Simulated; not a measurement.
# Geometry relaxation of Al4CN4O (part 1 of 2)

- system: Al4CN4O (slab, 10 atoms in the cell)
- method: DFT PBE+D3(BJ), scalar-relativistic, plane waves, PAW, PAW set soft_1, no spin polarisation

The input holds or restrains some coordinates.

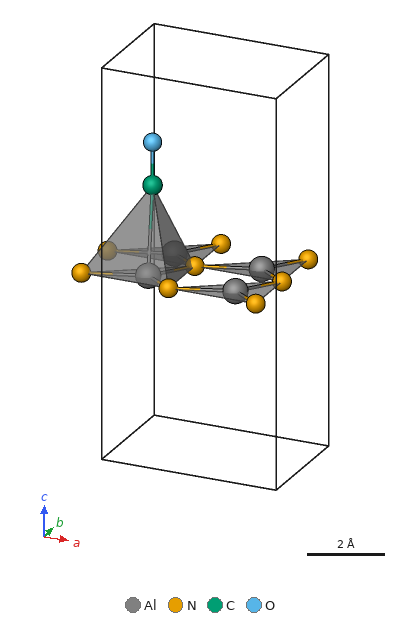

**Figure 1.** The structure as given in the input (polyhedral view of the cell of the calculation, with the vacuum cut short, seen slightly off an axis; polyhedra are completed across the faces of the cell).

### Input file
```yaml
crystal:
  lattice:
    - [6.242170092, 0.0, 0.0]
    - [-3.121085046, 5.4058778744, 0.0]
    - [0.0, 0.0, 16.65]
  atoms:
    - { symbol: Al, position: [0.1666666667, 0.3333333333, 0.2402402402] }
    - { symbol: Al, position: [0.1666666667, 0.8333333333, 0.2402402402] }
    - { symbol: Al, position: [0.6666666667, 0.3333333333, 0.2402402402] }
    - { symbol: Al, position: [0.6666666667, 0.8333333333, 0.2402402402] }
    - { symbol: "N", position: [0.3333333333, 0.1666666667, 0.2402402402] }
    - { symbol: "N", position: [0.3333333333, 0.6666666667, 0.2402402402] }
    - { symbol: "N", position: [0.8333333333, 0.1666666667, 0.2402402402] }
    - { symbol: "N", position: [0.8333333333, 0.6666666667, 0.2402402402] }
    - { symbol: C, position: [0.1666666667, 0.4166666667, 0.3797770095] }
    - { symbol: O, position: [0.1666666667, 0.4166666667, 0.4488460786] }
basis:
  ecutwfc: 420
kpoints:
  mp_grid: { grid: [6, 6, 1] }
hamiltonian:
  xc: pbe
  pseudopotentials: { kind: paw, paw: { folder: soft_1 } }
  dispersion: d3bj
scf:
  occupations: { method: gaussian, width: 0.05 }
output:
  forces: true
  eigenvalues: true
relax:
  adjacent_minimum: "off"
  f_tol: 0.025
  max_steps: 16
  constraints: [{ sites: [0, 1, 2, 3, 4, 5, 6, 7] }, { sites: [8, 9], fix: xy }]
efield:
  axis: 3
  dipole_correction: true
  ramp_width: 0.04
```

Hardware: 1 thread of Arm Neoverse V2, 24 GiB of memory available, shared host.

Run as:
```bash
dft run input.yaml --threads 1 --pin off --max-ram 3072MiB --backend cpu --events-out ev --progress --plain --runs-dir out
```

### The program's output
```
Engine: dft, aarch64-unknown-linux-gnu
Pseudopotentials: kind: paw
Pseudopotential: Al, paw, valence charge 3, recommended cutoff 420 eV (normal), [file]
Pseudopotential: N, paw, valence charge 5, recommended cutoff 420 eV (normal), [file]
Pseudopotential: C, paw, valence charge 4, recommended cutoff 420 eV (normal), [file]
Pseudopotential: O, paw, valence charge 6, recommended cutoff 420 eV (normal), [file]
Functional definition: PBE
  parameter kappa = 0.804
  parameter beta = 0.06672455060314922
  exchange = pbe_x(kappa = kappa, mu = beta*pi^2/3)
  correlation = pbe_c(beta = beta)
Crystal: 10 atoms, lattice volume = 561.844 Å³
Basis set: ecut = 420 eV, 10987 PW (Γ), exchange–correlation on 90×90×240 points (8 copies of the dense FFT grid, shifted against one another)
Bands: 31, of which v1, the nominal top of the filled ones, is band 21 counted from 1 (20 counted from 0)
Symmetry: 1 space group operations
Space group: P1 (ITA 1), of the structure as read, at distance tolerance 8.3e-5 Å
k-points: 20 of 36 (time reversal used)
Non-local potential: Al, projectors of the file, l = 0: 2, l = 1: 2, l = 2: 1
Non-local potential: N, projectors of the file, l = 0: 2, l = 1: 2, l = 2: 1
Non-local potential: C, projectors of the file, l = 0: 2, l = 1: 2, l = 2: 1
Non-local potential: O, projectors of the file, l = 0: 2, l = 1: 2, l = 2: 1
PAW form: soft (Blöchl's): semilocal exchange-correlation on the pseudo side does not see the compensation charge
PAW one-centre angular grid: Al, 110 points (default); XC on 64 Gauss nodes
PAW one-centre angular grid: N, 110 points (default); XC on 64 Gauss nodes
PAW one-centre angular grid: C, 110 points (default); XC on 64 Gauss nodes
PAW one-centre angular grid: O, 110 points (default); XC on 64 Gauss nodes
Initial density: superposition of atomic densities (neutral atoms: chi_scale 0, normalization atom)
Initial wavefunctions: pseudopotential atomic-orbital guess
Functional: x = pbe(κ = 0.804, μ = 0.2195149727645171), c = pbe(β = 0.06672455060314922)
SCF iter   1: F=—  HF=-4526.912673 eV  |F-HF|=—  |Δ(HF+E_count)|=         —  Δρ=8.50e-2  dr2=5.45e1  ethr=3.10e-3  p=0.000 e·Å  D=1.69e-6 V/Å  ΔV_dip=-0.00 eV  dr2_dipole=7.15e-3  V_vac-E_F(+/−)=8.33/8.33 eV  ⟨swp⟩=8.5  Hψ=3564  notcnv=0  defer=7
efield: sawtooth ramp at fractional position 0.8245 (placed from the atoms, in the widest stretch of the axis that holds none; the zero of the levels goes with the place), width 0.0400; the density the first Hamiltonian is built on has a dipole p = 0.000 e·Å; the dipole correction subtracts the counter field D = 1.69e-6 V/Å, which shifts the + side's vacuum level by -0.00 eV against the − side's; the planar-averaged density in the ramp window peaks in size at 1.7e-6 e/Å³
preconditioner: auto → Resta (q_TF=auto, 1.771 Å⁻¹)  ε∞=1.6  [insulator: Δε(μ)=5.605 eV  Ē_g=13.064 eV  σ=0.050 eV  W_gap=1.00  n_scr=50 (ndim 8)  ℏωp=9.9 eV  f_vac=0.626  D(μ)=0.00/eV (n_scr^D=0)  ε∞_Penn≈1.6  vacuum switching on, ρ_ref=1.2e-2 e/Å³]
SCF iter   2: F=—  HF=-4512.543206 eV  |F-HF|=—  |Δ(HF+E_count)|=    1.44e1  Δρ=4.64e-2  dr2=7.86e0  ethr=3.10e-3  p=0.051 e·Å  D=1.63e-2 V/Å  ΔV_dip=-0.27 eV  dr2_dipole=8.41e-3  V_vac-E_F(+/−)=4.27/4.54 eV  ⟨swp⟩=5.2  Hψ=2091  notcnv=0  defer=40
SCF iter   3: F=—  HF=-4510.642244 eV  |F-HF|=—  |Δ(HF+E_count)|=    1.90e0  Δρ=1.38e-2  dr2=9.33e-1  ethr=3.10e-3  p=0.000 e·Å  D=1.39e-4 V/Å  ΔV_dip=-0.00 eV  dr2_dipole=3.54e-3  V_vac-E_F(+/−)=4.66/4.66 eV  ⟨swp⟩=2.8  Hψ=1407  notcnv=0  defer=40
SCF iter   4: F=—  HF=-4510.528779 eV  |F-HF|=—  |Δ(HF+E_count)|=   1.13e-1  Δρ=7.86e-3  dr2=5.84e-1  ethr=2.22e-3  p=0.119 e·Å  D=3.83e-2 V/Å  ΔV_dip=-0.64 eV  dr2_dipole=3.55e-2  V_vac-E_F(+/−)=3.91/4.55 eV  ⟨swp⟩=3.8  Hψ=1464  notcnv=0  defer=56
SCF iter   5: F=—  HF=-4510.401089 eV  |F-HF|=—  |Δ(HF+E_count)|=   1.28e-1  Δρ=1.56e-3  dr2=2.23e-2  ethr=1.39e-3  p=0.025 e·Å  D=7.92e-3 V/Å  ΔV_dip=-0.13 eV  dr2_dipole=1.78e-3  V_vac-E_F(+/−)=3.87/4.00 eV  ⟨swp⟩=2.8  Hψ=1284  notcnv=0  defer=56
SCF iter   6: F=—  HF=-4510.395373 eV  |F-HF|=—  |Δ(HF+E_count)|=   5.72e-3  Δρ=8.62e-4  dr2=3.09e-3  ethr=5.30e-5  p=-0.003 e·Å  D=-1.06e-3 V/Å  ΔV_dip=0.02 eV  dr2_dipole=5.26e-5  V_vac-E_F(+/−)=3.98/3.97 eV  ⟨swp⟩=3.5  Hψ=1220  notcnv=0  defer=56
SCF iter   7: F=—  HF=-4510.395085 eV  |F-HF|=—  |Δ(HF+E_count)|=   2.88e-4  Δρ=2.87e-4  dr2=3.98e-4  ethr=7.35e-6  p=0.000 e·Å  D=1.50e-5 V/Å  ΔV_dip=-0.00 eV  dr2_dipole=5.78e-6  V_vac-E_F(+/−)=3.99/3.99 eV  ⟨swp⟩=2.0  Hψ=984  notcnv=0  defer=52
SCF iter   8: F=—  HF=-4510.395342 eV  |F-HF|=—  |Δ(HF+E_count)|=   2.57e-4  Δρ=1.51e-4  dr2=1.62e-4  ethr=9.47e-7  p=-0.003 e·Å  D=-9.78e-4 V/Å  ΔV_dip=0.02 eV  dr2_dipole=7.69e-7  V_vac-E_F(+/−)=4.00/3.99 eV  ⟨swp⟩=2.5  Hψ=948  notcnv=0  defer=52
SCF iter   9: F=-4510.395342 eV  HF=-4510.395340 eV  |F-HF|=1.75e-6  |Δ(HF+E_count)|=   2.06e-6  Δρ=3.84e-5  dr2=9.07e-6  ethr=3.72e-8  p=-0.003 e·Å  D=-1.08e-3 V/Å  ΔV_dip=0.02 eV  dr2_dipole=1.91e-7  V_vac-E_F(+/−)=4.00/3.98 eV  ⟨swp⟩=18.1  Hψ=4686  notcnv=0
SCF 1 converged in 9 iterations: F = -4510.395342 eV  dr2 = 9.07e-6
  greatest PAW one-centre occupation: 0.891 electrons in one spin orbital (limit 2), on the O atom at site 9 (counted from 0), in its partial waves of l = 0
relax step   1: F+E_penalty+E_count = -4510.39534201 eV  Δ(F+E_penalty+E_count) = +0.000e0 eV  max|allowed force component| = 1.371e0 eV/Å  Δτ_max = 0.0000 Å  (9 SCF iters, dr2 threshold 1.56e-5 eV, accepted)
Initial density: handed on by an earlier stage of this run
Initial wavefunctions: those handed on with the density
iter 1 solved again at ethr=1.27e-4 eV; its pass at ethr=3.10e-3 eV (dr2=5.32e-2 eV) is discarded
SCF iter   1: F=—  HF=-4510.432320 eV  |F-HF|=—  |Δ(HF+E_count)|=         —  Δρ=6.24e-3  dr2=5.73e-2  ethr=1.27e-4  p=-0.003 e·Å  D=-1.08e-3 V/Å  ΔV_dip=0.02 eV  dr2_dipole=2.59e-5  V_vac-E_F(+/−)=3.97/3.95 eV  ⟨swp⟩=2.0  Hψ=2836  notcnv=0  defer=46
efield: sawtooth ramp at fractional position 0.8245 (handed on by an earlier solve), width 0.0400; the density the first Hamiltonian is built on has a dipole p = -0.003 e·Å; the dipole correction subtracts the counter field D = -1.08e-3 V/Å, which shifts the + side's vacuum level by +0.02 eV against the − side's; the planar-averaged density in the ramp window peaks in size at 2.5e-6 e/Å³
preconditioner: auto → Resta (q_TF=auto, 1.771 Å⁻¹)  ε∞=1.9  [insulator: Δε(μ)=2.904 eV  Ē_g=10.190 eV  σ=0.050 eV  W_gap=1.00  n_scr=50 (ndim 8)  ℏωp=9.9 eV  f_vac=0.673  D(μ)=0.00/eV (n_scr^D=0)  ε∞_Penn≈1.9  vacuum switching on, ρ_ref=7.5e-3 e/Å³]
SCF iter   2: F=—  HF=-4510.427216 eV  |F-HF|=—  |Δ(HF+E_count)|=   5.10e-3  Δρ=3.14e-3  dr2=1.65e-2  ethr=1.27e-4  p=-0.000 e·Å  D=-2.64e-5 V/Å  ΔV_dip=0.00 eV  dr2_dipole=1.94e-4  V_vac-E_F(+/−)=3.96/3.96 eV  ⟨swp⟩=2.0  Hψ=1027  notcnv=0  defer=46
SCF iter   3: F=—  HF=-4510.427371 eV  |F-HF|=—  |Δ(HF+E_count)|=   1.55e-4  Δρ=1.70e-3  dr2=1.06e-2  ethr=3.93e-5  p=0.016 e·Å  D=5.22e-3 V/Å  ΔV_dip=-0.09 eV  dr2_dipole=1.83e-4  V_vac-E_F(+/−)=3.89/3.98 eV  ⟨swp⟩=2.0  Hψ=1027  notcnv=0  defer=46
SCF iter   4: F=—  HF=-4510.425613 eV  |F-HF|=—  |Δ(HF+E_count)|=   1.76e-3  Δρ=1.45e-4  dr2=7.66e-5  ethr=2.52e-5  p=0.010 e·Å  D=3.35e-3 V/Å  ΔV_dip=-0.06 eV  dr2_dipole=2.62e-6  V_vac-E_F(+/−)=3.91/3.96 eV  ⟨swp⟩=2.0  Hψ=1239  notcnv=0  defer=52
SCF iter   5: F=-4510.425596 eV  HF=-4510.425610 eV  |F-HF|=1.35e-5  |Δ(HF+E_count)|=   2.91e-6  Δρ=7.09e-5  dr2=2.28e-5  ethr=1.82e-7  p=0.012 e·Å  D=3.73e-3 V/Å  ΔV_dip=-0.06 eV  dr2_dipole=4.40e-7  V_vac-E_F(+/−)=3.90/3.97 eV  ⟨swp⟩=13.8  Hψ=3262  notcnv=0
SCF 2 converged in 5 iterations: F = -4510.425596 eV  dr2 = 2.28e-5
  greatest PAW one-centre occupation: 0.892 electrons in one spin orbital (limit 2), on the O atom at site 9 (counted from 0), in its partial waves of l = 0
relax step   2: F+E_penalty+E_count = -4510.42559610 eV  Δ(F+E_penalty+E_count) = -3.025e-2 eV  max|allowed force component| = 4.544e-1 eV/Å  Δτ_max = 0.0810 Å  (5 SCF iters, dr2 threshold 1.00e-4 eV, accepted)
iter 1 solved again at ethr=8.33e-4 eV; its pass at ethr=3.10e-3 eV (dr2=3.50e-1 eV) is discarded
SCF iter   1: F=—  HF=-4510.505135 eV  |F-HF|=—  |Δ(HF+E_count)|=         —  Δρ=1.47e-2  dr2=3.48e-1  ethr=8.33e-4  p=0.012 e·Å  D=3.73e-3 V/Å  ΔV_dip=-0.06 eV  dr2_dipole=1.36e-4  V_vac-E_F(+/−)=3.86/3.92 eV  ⟨swp⟩=1.3  Hψ=2866  notcnv=0  defer=35
efield: sawtooth ramp at fractional position 0.8245 (handed on by an earlier solve), width 0.0400; the density the first Hamiltonian is built on has a dipole p = 0.012 e·Å; the dipole correction subtracts the counter field D = 3.73e-3 V/Å, which shifts the + side's vacuum level by -0.06 eV against the − side's; the planar-averaged density in the ramp window peaks in size at 2.5e-6 e/Å³
preconditioner: auto → Resta (q_TF=auto, 1.771 Å⁻¹)  ε∞=1.9  [insulator: Δε(μ)=2.939 eV  Ē_g=10.176 eV  σ=0.050 eV  W_gap=1.00  n_scr=50 (ndim 8)  ℏωp=9.9 eV  f_vac=0.668  D(μ)=0.00/eV (n_scr^D=0)  ε∞_Penn≈1.9  vacuum switching on, ρ_ref=7.5e-3 e/Å³]
SCF iter   2: F=—  HF=-4510.477783 eV  |F-HF|=—  |Δ(HF+E_count)|=   2.74e-2  Δρ=7.78e-3  dr2=1.15e-1  ethr=8.29e-4  p=-0.002 e·Å  D=-5.42e-4 V/Å  ΔV_dip=0.01 eV  dr2_dipole=1.33e-3  V_vac-E_F(+/−)=3.93/3.92 eV  ⟨swp⟩=2.0  Hψ=1040  notcnv=0  defer=35
SCF iter   3: F=—  HF=-4510.476875 eV  |F-HF|=—  |Δ(HF+E_count)|=   9.08e-4  Δρ=4.44e-3  dr2=6.98e-2  ethr=2.74e-4  p=0.038 e·Å  D=1.21e-2 V/Å  ΔV_dip=-0.20 eV  dr2_dipole=1.13e-3  V_vac-E_F(+/−)=3.78/3.98 eV  ⟨swp⟩=2.0  Hψ=1316  notcnv=0  defer=53
SCF iter   4: F=—  HF=-4510.465648 eV  |F-HF|=—  |Δ(HF+E_count)|=   1.12e-2  Δρ=3.16e-4  dr2=2.82e-4  ethr=1.66e-4  p=0.023 e·Å  D=7.41e-3 V/Å  ΔV_dip=-0.12 eV  dr2_dipole=3.60e-6  V_vac-E_F(+/−)=3.83/3.95 eV  ⟨swp⟩=2.0  Hψ=1070  notcnv=0  defer=56
SCF iter   5: F=—  HF=-4510.465634 eV  |F-HF|=—  |Δ(HF+E_count)|=   1.44e-5  Δρ=1.47e-4  dr2=8.12e-5  ethr=6.71e-7  p=0.025 e·Å  D=7.97e-3 V/Å  ΔV_dip=-0.13 eV  dr2_dipole=1.19e-6  V_vac-E_F(+/−)=3.82/3.96 eV  ⟨swp⟩=2.0  Hψ=1067  notcnv=0  defer=56
SCF iter   6: F=-4510.465627 eV  HF=-4510.465633 eV  |F-HF|=5.33e-6  |Δ(HF+E_count)|=   7.80e-7  Δρ=4.46e-5  dr2=9.67e-6  ethr=3.07e-8  p=0.024 e·Å  D=7.84e-3 V/Å  ΔV_dip=-0.13 eV  dr2_dipole=3.35e-8  V_vac-E_F(+/−)=3.83/3.96 eV  ⟨swp⟩=12.8  Hψ=3747  notcnv=0
SCF 3 converged in 6 iterations: F = -4510.465627 eV  dr2 = 9.67e-6
  greatest PAW one-centre occupation: 0.893 electrons in one spin orbital (limit 2), on the O atom at site 9 (counted from 0), in its partial waves of l = 0
relax step   3: F+E_penalty+E_count = -4510.46562744 eV  Δ(F+E_penalty+E_count) = -4.003e-2 eV  max|allowed force component| = 1.498e-1 eV/Å  Δτ_max = 0.1952 Å  (6 SCF iters, dr2 threshold 1.29e-5 eV, accepted)
iter 1 solved again at ethr=5.93e-4 eV; its pass at ethr=3.10e-3 eV (dr2=2.49e-1 eV) is discarded
SCF iter   1: F=—  HF=-4510.503891 eV  |F-HF|=—  |Δ(HF+E_count)|=         —  Δρ=1.27e-2  dr2=2.53e-1  ethr=5.93e-4  p=0.024 e·Å  D=7.84e-3 V/Å  ΔV_dip=-0.13 eV  dr2_dipole=2.52e-4  V_vac-E_F(+/−)=3.80/3.93 eV  ⟨swp⟩=2.0  Hψ=2737  notcnv=0  defer=38
efield: sawtooth ramp at fractional position 0.8245 (handed on by an earlier solve), width 0.0400; the density the first Hamiltonian is built on has a dipole p = 0.024 e·Å; the dipole correction subtracts the counter field D = 7.84e-3 V/Å, which shifts the + side's vacuum level by -0.13 eV against the − side's; the planar-averaged density in the ramp window peaks in size at 2.5e-6 e/Å³
preconditioner: auto → Resta (q_TF=auto, 1.771 Å⁻¹)  ε∞=2.0  [insulator: Δε(μ)=2.884 eV  Ē_g=10.152 eV  σ=0.050 eV  W_gap=1.00  n_scr=50 (ndim 8)  ℏωp=9.9 eV  f_vac=0.665  D(μ)=0.00/eV (n_scr^D=0)  ε∞_Penn≈2.0  vacuum switching on, ρ_ref=7.5e-3 e/Å³]
SCF iter   2: F=—  HF=-4510.484082 eV  |F-HF|=—  |Δ(HF+E_count)|=   1.98e-2  Δρ=6.63e-3  dr2=8.43e-2  ethr=5.93e-4  p=0.008 e·Å  D=2.67e-3 V/Å  ΔV_dip=-0.04 eV  dr2_dipole=1.02e-3  V_vac-E_F(+/−)=3.87/3.92 eV  ⟨swp⟩=2.0  Hψ=1064  notcnv=0  defer=38
SCF iter   3: F=—  HF=-4510.482633 eV  |F-HF|=—  |Δ(HF+E_count)|=   1.45e-3  Δρ=3.79e-3  dr2=4.89e-2  ethr=2.01e-4  p=0.042 e·Å  D=1.36e-2 V/Å  ΔV_dip=-0.23 eV  dr2_dipole=7.25e-4  V_vac-E_F(+/−)=3.74/3.97 eV  ⟨swp⟩=2.0  Hψ=1305  notcnv=0  defer=50
SCF iter   4: F=—  HF=-4510.474875 eV  |F-HF|=—  |Δ(HF+E_count)|=   7.76e-3  Δρ=2.63e-4  dr2=1.82e-4  ethr=1.17e-4  p=0.031 e·Å  D=9.96e-3 V/Å  ΔV_dip=-0.17 eV  dr2_dipole=8.83e-8  V_vac-E_F(+/−)=3.78/3.94 eV  ⟨swp⟩=2.0  Hψ=1030  notcnv=0  defer=50
SCF iter   5: F=—  HF=-4510.474866 eV  |F-HF|=—  |Δ(HF+E_count)|=   9.02e-6  Δρ=1.09e-4  dr2=6.11e-5  ethr=4.33e-7  p=0.032 e·Å  D=1.02e-2 V/Å  ΔV_dip=-0.17 eV  dr2_dipole=9.53e-7  V_vac-E_F(+/−)=3.78/3.95 eV  ⟨swp⟩=2.0  Hψ=899  notcnv=0  defer=53
SCF iter   6: F=—  HF=-4510.474857 eV  |F-HF|=—  |Δ(HF+E_count)|=   9.31e-6  Δρ=3.20e-5  dr2=4.33e-6  ethr=1.46e-7  p=0.031 e·Å  D=1.01e-2 V/Å  ΔV_dip=-0.17 eV  dr2_dipole=6.47e-10  V_vac-E_F(+/−)=3.78/3.95 eV  ⟨swp⟩=2.0  Hψ=901  notcnv=0  defer=53
iter 7 did not close the SCF: its close was put off until two iterations running show no level that it waits for move by more than its bar (scf_convergence_deferred on its scf_iter line)
SCF iter   7: F=-4510.474857 eV  HF=-4510.474857 eV  |F-HF|=3.04e-8  |Δ(HF+E_count)|=   1.27e-7  Δρ=9.13e-6  dr2=3.51e-7  ethr=5.80e-9  p=0.031 e·Å  D=1.01e-2 V/Å  ΔV_dip=-0.17 eV  dr2_dipole=5.39e-9  V_vac-E_F(+/−)=3.78/3.94 eV  ⟨swp⟩=14.7  Hψ=3345  notcnv=0
iter 8 did not close the SCF: its close was put off until two iterations running show no level that it waits for move by more than its bar (scf_convergence_deferred on its scf_iter line)
SCF iter   8: F=-4510.474857 eV  HF=-4510.474857 eV  |F-HF|=1.26e-8  |Δ(HF+E_count)|=   1.07e-7  Δρ=4.01e-6  dr2=6.90e-8  ethr=8.35e-10  p=0.031 e·Å  D=1.01e-2 V/Å  ΔV_dip=-0.17 eV  dr2_dipole=6.53e-11  V_vac-E_F(+/−)=3.78/3.94 eV  ⟨swp⟩=3.5  Hψ=2228  notcnv=0
SCF iter   9: F=-4510.474857 eV  HF=-4510.474857 eV  |F-HF|=1.12e-9  |Δ(HF+E_count)|=   1.57e-8  Δρ=1.34e-6  dr2=6.87e-9  ethr=1.64e-10  p=0.031 e·Å  D=1.01e-2 V/Å  ΔV_dip=-0.17 eV  dr2_dipole=3.08e-10  V_vac-E_F(+/−)=3.78/3.94 eV  ⟨swp⟩=2.4  Hψ=1828  notcnv=0
SCF 4 converged in 9 iterations: F = -4510.474857 eV  dr2 = 6.87e-9
relax step   4: F+E_penalty+E_count = -4510.47485685 eV  Δ(F+E_penalty+E_count) = -9.229e-3 eV  max|allowed force component| = 5.702e-2 eV/Å  Δτ_max = 0.1626 Å  (9 SCF iters, dr2 threshold 2.44e-6 eV, accepted)
```
